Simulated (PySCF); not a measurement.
# C3H7B2FO (SMILES BOB/C=C/CF): what the fields show

```xyz
14

B     3.3239    0.6839    0.4110
O     2.2351   -0.0088    0.5074
B     1.1234   -0.6800    0.5989
C    -0.2476    0.0183    0.2961
C    -1.4292   -0.5889    0.3650
C    -2.7531    0.0485    0.0860
F    -2.6417    1.3804   -0.2221
H     3.9018    0.7219   -0.6179
H     3.7338    1.2616    1.3556
H     1.1613   -1.8181    0.9139
H    -0.2447    1.0656    0.0142
H    -1.5075   -1.6329    0.6383
H    -3.4122   -0.0188    0.9613
H    -3.2441   -0.4332   -0.7698
```

Geometry: GFN2-xTB.

Method: PySCF 2.14.0, CAM-B3LYP/def2-SVPD, SCF density, gas phase.

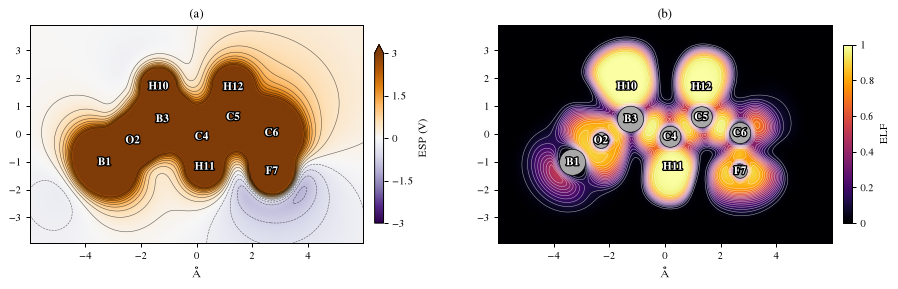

Figure 1. (a) molecular electrostatic potential; (b) ELF on the plane of atoms C6, C5 and H12. Grey discs cover the atomic cores in the ELF map.

What do the fields say about this system?

Answer. The plane passes through B, O, C, F and H nuclei. B–O (1.29 Å): the ELF peaks at about 0.90 between the atoms (a polar covalent bond). C–C (1.33 Å): the ELF peaks at about 0.95 between the atoms (a short, multiple covalent bond). C–F (1.37 Å): the ELF peaks at about 0.85 between the atoms; a shared but strongly polarised pair. C–B (1.57 Å): the ELF peaks at about 1 between the atoms; a shared electron pair. C–H (1.08 Å): the ELF climbs to about 1 towards the hydrogen, as it does in any bond to H (a covalent bond by its length). The ELF also peaks beside F7, away from the bonds: lone-pair regions. In this plane, outside the dense part of the molecule, the potential is most negative (−1.1 V) near F7.

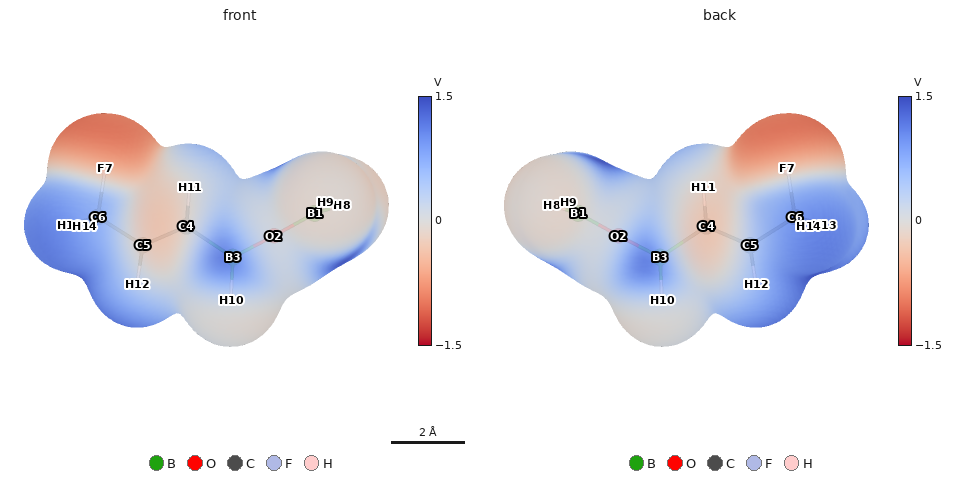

Figure 2. The molecular electrostatic potential painted on the density surface at 0.002 e/bohr³, seen from the front and from behind; the colour scale runs from red (negative) to blue (positive).

Describe the electrostatic potential map.

Answer. The most negative region (about −1.0 V) lies over F7, the most positive (about +1.4 V) over B1 and C6.

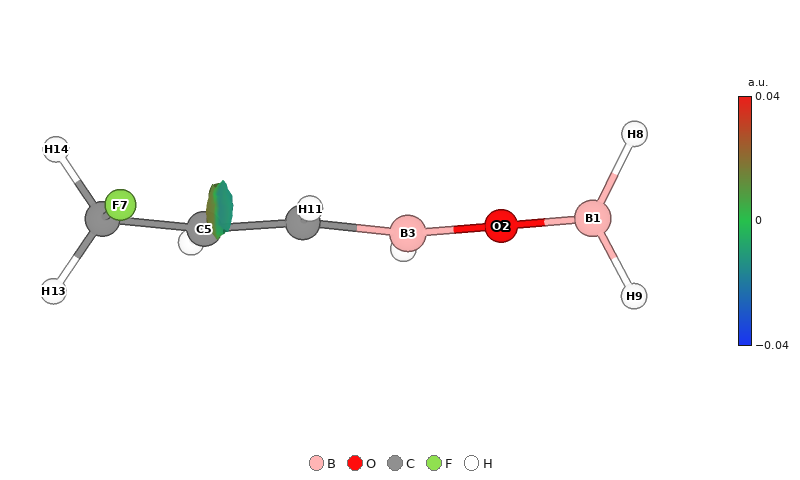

Figure 3. Non-covalent interaction (NCI) plot: the surface where the reduced density gradient is 0.5, for densities under 0.05 a.u., coloured by sign(λ₂)ρ; seen from one side.

Which non-covalent interactions does the plot reveal?

Answer. Between H11 and C4 on one side and F7 and C6 on the other: a weak contact, attractive (blue-green) on one side and crowded (olive to red) on the other.

Timing: the TDDFT CAM-B3LYP/def2-SVPD run behind this (14 atoms in its input) took 62 s of wall time on one thread of Arm Neoverse N1, with a peak memory of 0.9 GiB. The host was shared with other jobs, which can slow a run.
